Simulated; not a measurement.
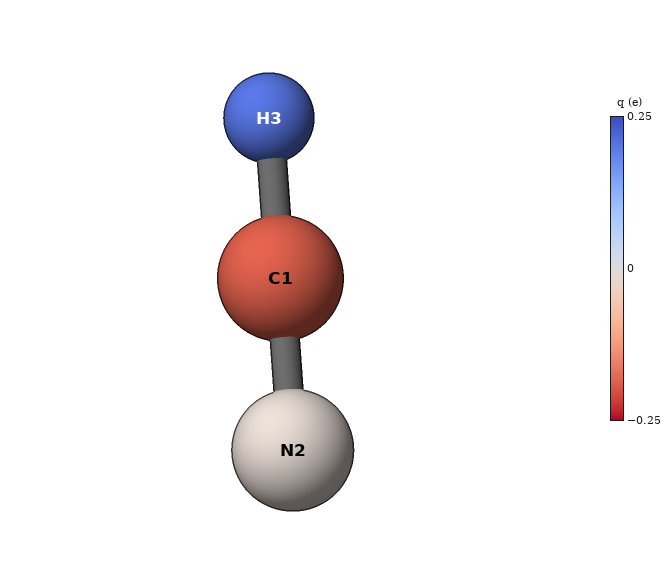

Atoms are coloured by their Mulliken charges. The geometry was computed by an optimisation with PBE0-D4/def2-TZVP. No frequency run is at hand to confirm it as a minimum. Method: RKS PBE0-D4/def2-TZVP.

Give the Mulliken charges atom by atom.

| atom | value (e) |
| --- | --- |
| C1 | −0.19 |
| N2 | −0.02 |
| H3 | 0.20 |

Mulliken values depend strongly on the basis set and can even reverse the polarity of a bond.

Timing: the PBE0-D4/def2-TZVP relaxation behind this (3 atoms in its input) took 0.65 s of wall time on 4 threads of AMD EPYC 9R45. The host was shared, and the program was a development build.
